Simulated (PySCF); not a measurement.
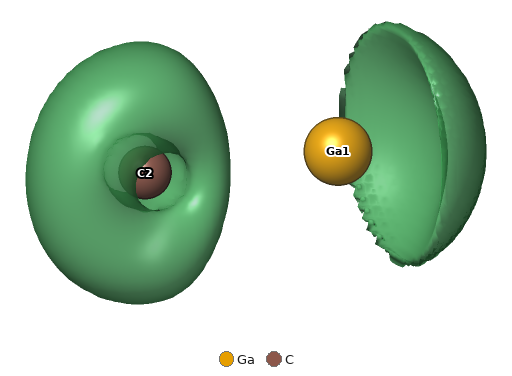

The picture shows: GaC (charge +1, triplet). Isosurface of the electron localisation function at 0.75 (green), seen from one side. Core shells and regions of very low density are left out.

Theory: PBE0/cc-pVDZ(-PP), non-relativistic Hamiltonian with scalar-relativistic core potentials where named, at a bond length of 2.645 Å in PySCF 2.14.0.

Question: What do the ELF domains correspond to?

Answer: The surface consists of one lobe on Ga, pointing away from the bonds (non-bonding electrons) and one region wrapped around C (its valence shell).

Values along some short contacts:
C–Ga (2.64 Å): the ELF peaks at about 0.95 in the valence shell of C, 0.7 Å from its nucleus, and is about 0.35 at the midpoint.
